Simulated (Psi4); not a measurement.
**RbBr (SMILES [Br][Rb]) at B3LYP/def2-QZVPPD (density fitting, core potential, sweep point 7)**

What is the energy change on altering one bond length of RbBr at B3LYP/def2-QZVPPD (density fitting, core potential, sweep point 7)? 

Program for the calculation: Psi4 1.11.

## (1) Starting point

RbBr: 2 atoms, total charge 0, spin state singlet. SMILES: `[Br][Rb]`. Geometry: the measured bond length.

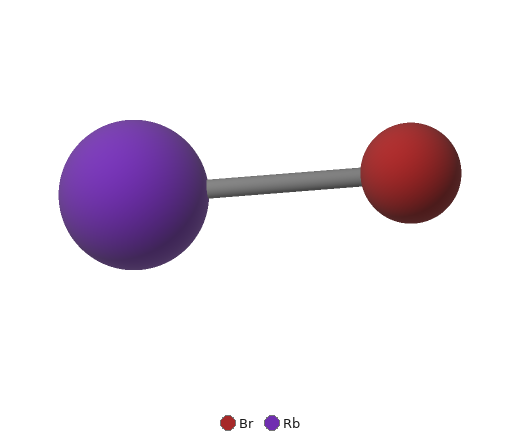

Viewed from a chosen angle; bromine red, rubidium purple.

## (2) A single-point energy at B3LYP/def2-QZVPPD (density fitting, core potential, sweep point 7)

The input, job.in:

```
memory 1600 MB

molecule m {
  0 1
  Br     0.000000     0.000000     0.000000
  Rb     0.000000     0.000000     2.944744
  symmetry c1
}

set {
  puream true
  scf_type df
  dft_radial_points 99
  dft_spherical_points 590
}

E = energy("b3lyp/def2-QZVPPD")
print_variables()
```

The run is started by

```bash
$ psi4 job.in job.out -n 1
```

job.out:

```text
[...]
    !!!  WARNING: ECP capability is in beta. Please check occupations closely.  !!!
[...]
  Running in c1 symmetry.
[...]
  Nuclear repulsion =   56.606218184348116
[...]
  Multiplicity = 1
[...]
  Nalpha       = 22
  Nbeta        = 22
[...]
    Number of basis functions: 161
[...]
   @DF-RKS iter   1: -2597.82963467855870   -1.53869e+00   1.43052e-02 ADIIS/DIIS
[...]
   @DF-RKS iter   8: -2598.43202271715791   -5.41565e-07   8.33195e-07 DIIS
[...]
    Orbital Energies [Eh]
    ---------------------
    Doubly Occupied:
       1A   -482.731183     2A    -62.366445     3A    -56.181135
       4A    -56.181086     5A    -56.181086     6A     -8.566259
       7A     -6.388339     8A     -6.387952     9A     -6.387952
      10A     -2.503890    11A     -2.503716    12A     -2.503716
      13A     -2.503385    14A     -2.503377    15A     -1.283709
      16A     -0.666542    17A     -0.652651    18A     -0.652651
      19A     -0.623816    20A     -0.210276    21A     -0.203210
      22A     -0.203210
[...]
  @DF-RKS Final Energy: -2598.43202271715791
   => Energetics <=
    Nuclear Repulsion Energy =             56.6062181843481156
    One-Electron Energy =               -3739.5771876524745494
    Two-Electron Energy =                1161.1041829741595848
    DFT Exchange-Correlation Energy =     -76.5652362231907375
    Empirical Dispersion Energy =           0.0000000000000000
    VV10 Nonlocal Energy =                  0.0000000000000000
    Total Energy =                      -2598.4320227171579063
[...]
 Multipole Moments:
 ------------------------------------------------------------------------------------
     Multipole            Electronic (a.u.)      Nuclear  (a.u.)        Total (a.u.)
 ------------------------------------------------------------------------------------
 L = 1.  Multiply by 2.5417464519 to convert [e a0] to [Debye]
 Dipole X            :          0.0000000            0.0000000            0.0000000
 Dipole Y            :          0.0000000            0.0000000            0.0000000
 Dipole Z            :         81.0773542          -76.8205798            4.2567744
 Magnitude           :                                                    4.2567744
[...]
```

It took 9.3 s on 1 thread of Intel Xeon Platinum 8259CL at 2.50GHz (Skylake/Cascade Lake), shared host; peak memory 0.7 GiB.

## (3) The distorted shape

The input, brrb.in:

```
memory 1.6 GB

molecule {
  0 1
  Br     0.000000     0.000000    -2.355756
  Rb     0.000000     0.000000     2.944744
  symmetry c1
}

set basis def2-QZVPPD
set puream true
set scf_type df
set dft_radial_points 99
set dft_spherical_points 590

E, wfn = energy("b3lyp", return_wfn=True)
print_variables()
```

The run is started by

```bash
$ psi4 -i brrb.in -o brrb.out -n 1
```

brrb.out:

```text
[...]
    !!!  WARNING: ECP capability is in beta. Please check occupations closely.  !!!
[...]
  Running in c1 symmetry.
[...]
  Nuclear repulsion =   31.448131565144799
[...]
  Multiplicity = 1
[...]
  Nalpha       = 22
  Nbeta        = 22
[...]
    Number of basis functions: 161
[...]
   @DF-RKS iter   1: -2597.72751887467712   -1.57357e+00   1.44467e-02 DIIS/ADIIS
[...]
   @DF-RKS iter  12: -2598.37085955301791   -1.71294e-08   1.01818e-07 DIIS
[...]
    Orbital Energies [Eh]
    ---------------------
    Doubly Occupied:
       1A   -482.685006     2A    -62.319523     3A    -56.134762
       4A    -56.134024     5A    -56.134023     6A     -8.518667
       7A     -6.341927     8A     -6.339695     9A     -6.339695
      10A     -2.457088    11A     -2.456495    12A     -2.456495
      13A     -2.454713    14A     -2.454711    15A     -1.366234
      16A     -0.732362    17A     -0.732362    18A     -0.730330
      19A     -0.587243    20A     -0.152292    21A     -0.148228
      22A     -0.148228
[...]
  @DF-RKS Final Energy: -2598.37085955301791
   => Energetics <=
    Nuclear Repulsion Energy =             31.4481315651447986
    One-Electron Energy =               -3690.2914744557206177
    Two-Electron Energy =                1136.9879716625225683
    DFT Exchange-Correlation Energy =     -76.5154883249644371
    Empirical Dispersion Energy =           0.0000000000000000
    VV10 Nonlocal Energy =                  0.0000000000000000
    Total Energy =                      -2598.3708595530179082
[...]
 Multipole Moments:
 ------------------------------------------------------------------------------------
     Multipole            Electronic (a.u.)      Nuclear  (a.u.)        Total (a.u.)
 ------------------------------------------------------------------------------------
 L = 1.  Multiply by 2.5417464519 to convert [e a0] to [Debye]
 Dipole X            :         -0.0000000            0.0000000           -0.0000000
 Dipole Y            :         -0.0000000            0.0000000           -0.0000000
 Dipole Z            :        146.8229924         -138.2760209            8.5469714
 Magnitude           :                                                    8.5469714
[...]
```

It took 10 s on 1 thread of Intel Xeon Platinum 8259CL at 2.50GHz (Skylake/Cascade Lake), shared host; peak memory 0.64 GiB.

## (4) Outcome

Level: B3LYP/def2-QZVPPD (density fitting, core potential, sweep point 7).

```
                                                           quantity           value
                                          first shape: total energy  -2598.43202 Eh
                                         first shape: dipole moment         10.82 D
                                           first shape: HOMO energy        -5.53 eV
                                           first shape: LUMO energy        -1.67 eV
                                         first shape: HOMO–LUMO gap         3.86 eV
                                      distorted shape: total energy  -2598.37086 Eh
                                     distorted shape: dipole moment         21.72 D
                                       distorted shape: HOMO energy        -4.03 eV
                                       distorted shape: LUMO energy        -3.08 eV
                                     distorted shape: HOMO–LUMO gap         0.95 eV
energy change with the Br1–Rb2 bond stretched from 2.945 to 5.300 Å        1.664 eV
```

With the Br1–Rb2 bond stretched from 2.945 to 5.300 Å the energy rises by 1.66 eV (38 kcal/mol). The first shape isn't relaxed at this level, so the change isn't measured from a minimum.
